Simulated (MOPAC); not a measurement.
**CH4SSn (charge +1): single-point calculation**

System: CH4SSn, charge +1, multiplicity 2.
Method: PM6, unrestricted (MOPAC 23.2.5).

The geometry was optimised with PM6.

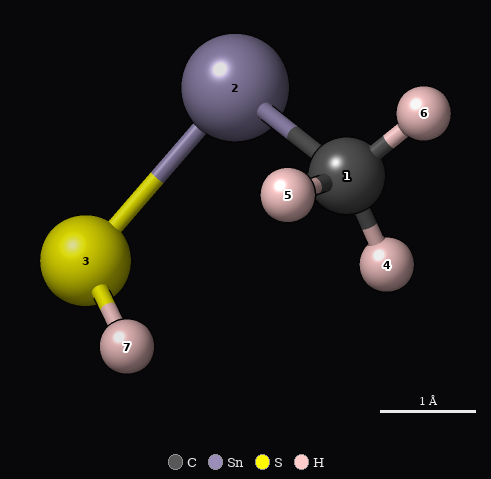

Fig. 1: The structure as given in the input (ball-and-stick view, seen at a tilt; atoms are numbered from 1 in the order of the input). Sticks mark near contacts. Bond lengths as drawn: C–H 1.08 Å, C–Sn 2.16 Å, H–S 1.35 Å and S–Sn 2.43 Å.

Input (job.mop)
```
PM6 UHF CHARGE=1 DOUBLET DISP 1SCF AUX(PRECISION=9) THREADS=1
PM6 energy

C -0.686448 1 0.669520 1 -0.256298 1
Sn -0.061332 1 -0.077530 1 1.674327 1
S 1.614629 1 -1.638213 1 0.865135 1
H -1.054163 1 -0.142729 1 -0.873901 1
H 0.147763 1 1.140567 1 -0.765122 1
H -1.478248 1 1.400984 1 -0.137501 1
H 1.535435 1 -1.462471 1 -0.472534 1
```

Command:
```bash
mopac job.mop
```

What the program printed
```
MOPAC v23.2.5
PM6 CALCULATION RESULTS

 *  PM6        - The PM6 Hamiltonian to be used
 *  DOUBLET    - SPIN STATE DEFINED AS A DOUBLET
 *  UHF        - UNRESTRICTED HARTREE-FOCK CALCULATION
 *
 *
 *
 *                 CHARGE ON SYSTEM = +1
 *
 *
 *
 *  1SCF       - DO 1 SCF AND THEN STOP
 *  THREADS=1  - MULTI-THREADING NOT USED
 *  AUX        - OUTPUT AUXILIARY INFORMATION
 *  DISP       - PRINT DISPERSION AND HYDROGEN BOND ENERGIES
PM6 UHF CHARGE=1 DOUBLET DISP 1SCF AUX(PRECISION=9) THREADS=1
 PM6 energy

   ATOM   CHEMICAL          X               Y               Z
  NUMBER   SYMBOL      (ANGSTROMS)     (ANGSTROMS)     (ANGSTROMS)

     1       C         -0.68644800  *   0.66952000  *  -0.25629800  *
     2      Sn         -0.06133200  *  -0.07753000  *   1.67432700  *
     3       S          1.61462900  *  -1.63821300  *   0.86513500  *
     4       H         -1.05416300  *  -0.14272900  *  -0.87390100  *
     5       H          0.14776300  *   1.14056700  *  -0.76512200  *
     6       H         -1.47824800  *   1.40098400  *  -0.13750100  *
     7       H          1.53543500  *  -1.46247100  *  -0.47253400  *

          CARTESIAN COORDINATES

    NO.       ATOM           X           Y           Z

     1         C         -0.6864      0.6695     -0.2563
     2        Sn         -0.0613     -0.0775      1.6743
     3         S          1.6146     -1.6382      0.8651
     4         H         -1.0542     -0.1427     -0.8739
     5         H          0.1478      1.1406     -0.7651
     6         H         -1.4782      1.4010     -0.1375
     7         H          1.5354     -1.4625     -0.4725

           Empirical Formula: C H4 Sn S  =     7 atoms

      MOLECULAR POINT GROUP   :   Cs

 DOUBLET STATE CALCULATION

          UHF CALCULATION, NO. OF ALPHA ELECTRONS =    9
                           NO. OF BETA  ELECTRONS =    8

 -------------------------------------------------------------------------------
 PM6 UHF CHARGE=1 DOUBLET DISP 1SCF AUX(PRECISION=9) THREADS=1
 PM6 energy

     1SCF WAS SPECIFIED, SO BFGS WAS NOT USED
     SCF FIELD WAS ACHIEVED

                              PM6 CALCULATION

          FINAL HEAT OF FORMATION =        202.09001 KCAL/MOL =     845.54462 KJ/MOL

          TOTAL ENERGY            =      -9615.47766 KCAL/MOL = ELECTRONIC ENERGY + CORE-CORE REPULSION
          ENERGY OF ATOMS         =       9817.56767 KCAL/MOL
                              SUM =        202.09001 KCAL/MOL
          DISPERSION ENERGY       =          0.00000 KCAL/MOL
                              SUM =        202.09001 KCAL/MOL = FINAL HEAT OF FORMATION

          TOTAL ENERGY            =       -416.96658 EV
          ELECTRONIC ENERGY       =      -1094.28439 EV
          CORE-CORE REPULSION     =        677.31781 EV
          COSMO AREA              =        124.92 SQUARE ANGSTROMS
          COSMO VOLUME            =        119.08 CUBIC ANGSTROMS

          IONIZATION POTENTIAL    =         14.015485 EV
          ALPHA SOMO LUMO (EV)    =        -14.046 -6.034
          BETA  SOMO LUMO (EV)    =        -14.015 -8.159
          NO. OF ALPHA ELECTRONS  =          9
          NO. OF BETA  ELECTRONS  =          8
          MOLECULAR WEIGHT        =        166.7926         POINT GROUP:  Cs

          MOLECULAR DIMENSIONS (Angstroms)

            Atom       Atom       Distance
            H     6    S     3     4.45061
            H     7   Sn     2     2.57029
            H     5    H     4     1.76136

          SCF CALCULATIONS        =          1

          WALL-CLOCK TIME         =      0.008 SECONDS
          COMPUTATION TIME        =      0.008 SECONDS

   ATOM   CHEMICAL          X               Y               Z
  NUMBER   SYMBOL      (ANGSTROMS)     (ANGSTROMS)     (ANGSTROMS)

     1       C         -0.68644800  *   0.66952000  *  -0.25629800  *
     2      Sn         -0.06133200  *  -0.07753000  *   1.67432700  *
     3       S          1.61462900  *  -1.63821300  *   0.86513500  *
     4       H         -1.05416300  *  -0.14272900  *  -0.87390100  *
     5       H          0.14776300  *   1.14056700  *  -0.76512200  *
     6       H         -1.47824800  *   1.40098400  *  -0.13750100  *
     7       H          1.53543500  *  -1.46247100  *  -0.47253400  *

                             CARTESIAN COORDINATES

   1    C       -0.686448000     0.669520000    -0.256298000
   2   Sn       -0.061332000    -0.077530000     1.674327000
   3    S        1.614629000    -1.638213000     0.865135000
   4    H       -1.054163000    -0.142729000    -0.873901000
   5    H        0.147763000     1.140567000    -0.765122000
   6    H       -1.478248000     1.400984000    -0.137501000
   7    H        1.535435000    -1.462471000    -0.472534000

           Empirical Formula: C H4 Sn S  =     7 atoms

      MOLECULAR POINT GROUP   :   Cs

          ALPHA EIGENVALUES
 -34.11471 -28.95908 -19.64071 -18.65393 -18.63443 -17.72484 -15.09728 -14.07804
 -14.04626  -6.03412  -4.71914  -3.92977  -3.34892  -2.70548  -2.53619  -2.46873
  -2.33935  -0.80019   1.20255   1.25305   2.44317

           BETA EIGENVALUES
 -33.35996 -28.83890 -18.86032 -18.56152 -18.51064 -17.37045 -14.50471 -14.01548
  -8.15915  -5.74204  -4.18096  -3.71341  -2.82533  -2.69004  -2.49211  -2.34749
  -2.32581  -0.73319   1.25654   1.28711   2.46429

              NET ATOMIC CHARGES AND DIPOLE CONTRIBUTIONS

  ATOM NO.   TYPE          CHARGE      No. of ELECS.   s-Pop       p-Pop       d-Pop
    1          C          -0.811010        4.8110     1.12987     3.68114
    2         Sn           1.373278        2.6267     1.49177     1.13496
    3          S          -0.425587        6.4256     1.93751     4.33728     0.15080
    4          H           0.213965        0.7860     0.78604
    5          H           0.213947        0.7861     0.78605
    6          H           0.208994        0.7910     0.79101
    7          H           0.226413        0.7736     0.77359
 DIPOLE           X         Y         Z       TOTAL
 POINT-CHG.    -2.796     2.589     1.570     4.121
 HYBRID         0.787    -0.695    -0.890     1.376
 SUM           -2.009     1.895     0.680     2.844

          ATOMIC ORBITAL ELECTRON POPULATIONS

     Atom    s        px        py        pz      x^2-y^2     xz        z^2       yz        xy
    1  C   1.12987   1.24516   1.24437   1.19162
    2 Sn   1.49177   0.32381   0.31849   0.49266
    3  S   1.93751   1.57181   1.59595   1.16952   0.04592   0.00751   0.05695   0.01223   0.02819
    4  H   0.78604
    5  H   0.78605
    6  H   0.79101
    7  H   0.77359

                    (SZ)    =    0.500000
                    (S**2)  =    0.753953

          ATOMIC ORBITAL SPIN POPULATIONS

    Atom   Total    s     px     py     pz   x^2-y^2  xz     z^2    yz     xy
         Atomic
    1  C  0.1657  0.014  0.008  0.011  0.133
    2 Sn  0.6584  0.351  0.005 -0.007  0.309
    3  S  0.1788 -0.000  0.088  0.079  0.006 -0.001 -0.001  0.005 -0.001  0.003
    4  H  0.0006  0.001
    5  H  0.0003  0.000
    6  H -0.0057 -0.006
    7  H  0.0019  0.002

 *                    *
 * JOB ENDED NORMALLY *
 *                    *

 TOTAL JOB TIME:             0.02 SECONDS

 == MOPAC DONE ==
```

Summary

| quantity | value |
| --- | --- |
| outcome | converged |
| total energy | −15.323239 hartree |
| dispersion energy | 0.000000 hartree |
| heat of formation | 202.09 kcal/mol |
| basis functions | 21 |
| ⟨S²⟩ | 0.754 |
| hardware | 1 thread of Arm Neoverse V2, 24 GiB of memory available, shared host |
| peak memory | 0.073 GiB |

Notes

MOPAC's energies along a path are heats of formation.
